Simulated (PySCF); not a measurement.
C₃H₇BO₂Si

| atom | x (Å) | y (Å) | z (Å) |
| --- | --- | --- | --- |
| B | 2.2376 | 1.4043 | 0.2862 |
| C | 1.4212 | 0.1331 | 0.2000 |
| C | 1.7965 | -1.1420 | -0.0631 |
| O | 0.7098 | -1.9473 | -0.0395 |
| Si | -0.2974 | -0.6453 | 0.4291 |
| O | -1.4831 | -0.5602 | -0.6536 |
| C | -2.6446 | 0.2144 | -0.5974 |
| H | 1.7562 | 2.3993 | 0.6728 |
| H | 3.3574 | 1.3865 | -0.0568 |
| H | 2.7529 | -1.6049 | -0.2500 |
| H | -0.7475 | -0.8818 | 1.7927 |
| H | -2.4066 | 1.2724 | -0.7210 |
| H | -3.1558 | 0.0782 | 0.3573 |
| H | -3.2972 | -0.1071 | -1.4087 |

Geometry: GFN2-xTB.

Theory: CAM-B3LYP/def2-SVPD, SCF density, gas phase in PySCF.

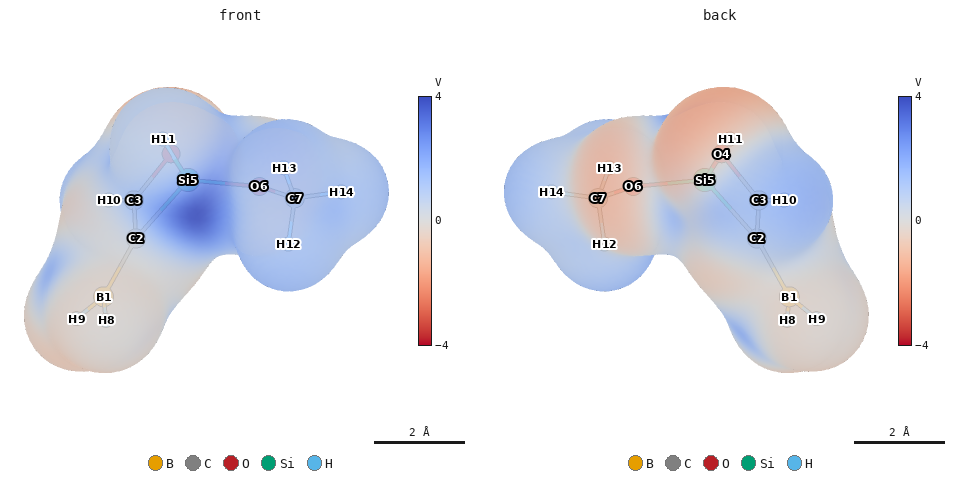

Figure 1. The molecular electrostatic potential painted on the density surface at 0.004 e/bohr³, seen from the front and from behind; red is negative and blue positive.

Question: Describe the electrostatic potential map.

Answer: The most negative region (about −1.5 V) lies over O4, the most positive (about +3.4 V) over Si5. O4 is a likely acceptor of a hydrogen bond.

Question: How polar is the molecule by this calculation?

Answer: Its dipole moment is 2.13 D.

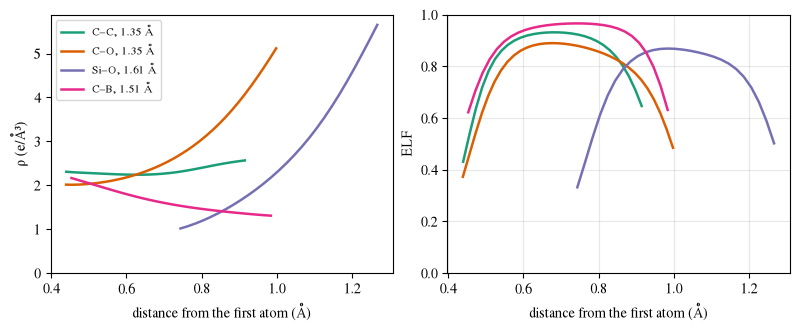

Figure 2. Electron density and ELF along straight lines between neighbouring atoms. The curves leave out the atomic cores.

Question: Compare the contacts.

Answer: C–C (1.35 Å): ρ is about 2.3 e/Å³ halfway; the ELF peaks at about 0.95 between the atoms (localised, covalent bonding).
C–O (1.35 Å): ρ at the midpoint is about 2.4 e/Å³, with its minimum of 2 e/Å³ about 0.5 Å from C; the ELF peaks at about 0.90 between the atoms; a polar covalent bond.
Si–O (1.61 Å): the density is about 1.2 e/Å³ at the midpoint; the ELF peaks at about 0.85 between the atoms; a short, strongly polar bond.
C–B (1.51 Å): ρ is about 1.5 e/Å³ halfway; the ELF peaks at about 0.95 between the atoms: localised, covalent bonding.

The TDDFT CAM-B3LYP/def2-SVPD run behind this (14 atoms in its input) took 51 s of wall time on one thread of Arm Neoverse V1, with a peak memory of 0.92 GiB. The host was shared with other jobs, which can slow a run.
